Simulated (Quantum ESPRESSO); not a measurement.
# Bands of Hf₂CO₂ along high-symmetry lines

A single layer of Hf₂CO₂ with a hexagonal cell, 4.6 Å from its lowest to its highest nuclei, a = 3.270 Å in the plane. The plot shows bands taken from a PBE calculation by Quantum ESPRESSO (a plane-wave cutoff of 1007 eV). Dots are the computed points. Zero is the top of the valence band.

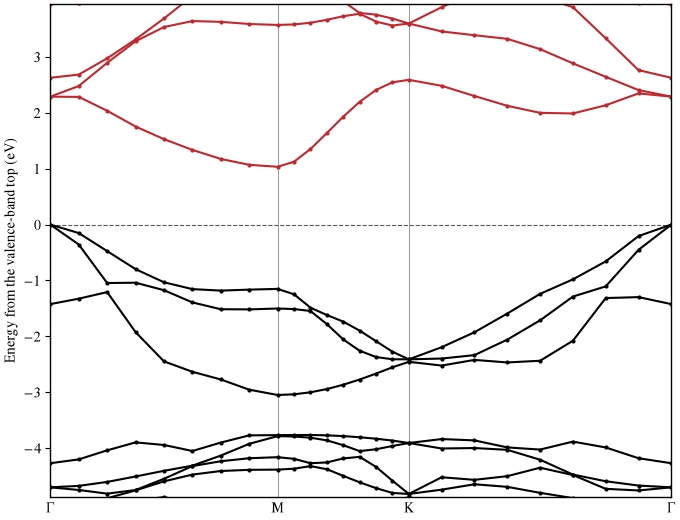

Along this path the valence-band top lies at Γ and the conduction-band bottom at M. That makes an indirect gap of 1.03 eV. Vertical transitions start at 2.19 eV, at M. The uppermost set of filled bands, three in number, spans 3.0 eV on these lines. PBE as a rule gives too small a gap, so the measured one is probably larger. Spin–orbit coupling is left out.

Wall times in the study that this comes from, which may hold more runs than are used here (Quantum ESPRESSO's pw.x, PBE, Hf2CO2, 5 atoms, cutoff 74 Ry), all on 4 MPI ranks of Arm Neoverse V1, shared host:

| run | k-mesh | wall time |
| --- | --- | --- |
| SCF | 12×12×1 | 46 s |
| bands at fixed density | – | 14 s |

Each time is that of one step. Some steps read the files of earlier runs, which need not all be listed here.

[This study's Quantum ESPRESSO runs used version 7.5.]
